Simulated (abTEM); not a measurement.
# Diffracted beams against thickness: CsCaBr₃ along [110]

CsCaBr₃, cubic, space group Pm3̄m (No. 221), a = 5.765 Å. A parallel beam of 100 keV electrons enters along [110]; the intensities behind ever thicker crystals come from a multislice simulation (abTEM), averaged over 3 snapshots of vibrating atoms. Each diffracted beam stands for itself alone; its equivalents by symmetry are as strong.

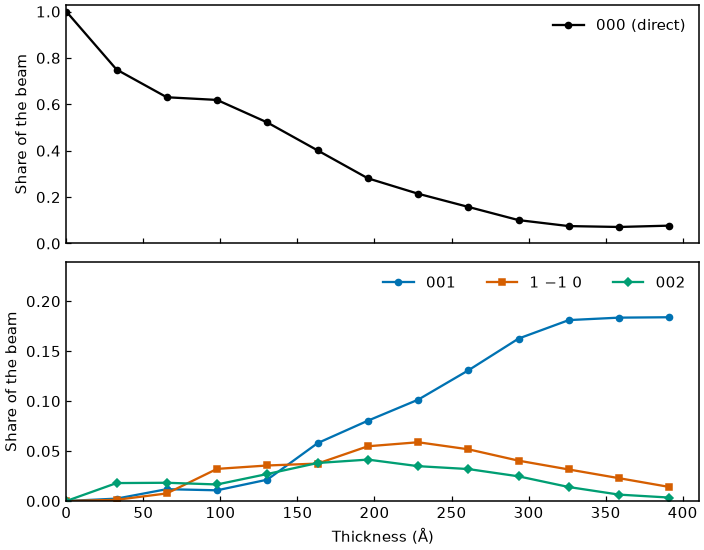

The direct beam weakens to 7 % at 359 Å and stands at 8 % at 391 Å. The strongest diffracted beam, 001, reaches 18.4 % at 391 Å. The potential includes the change by bonding. With free atoms instead, the largest difference among the thicknesses shown is on 000 at 391 Å: 8.8 instead of 7.7 %. The points lie 33 Å apart, so quicker swings would not show. The run says nothing on whether this crystal structure is the stable one.

The run (abTEM, diffraction pattern, CsCaBr3) took 60 s on 1 thread of Intel Xeon Platinum 8375C at 2.90GHz (Ice Lake), shared host.
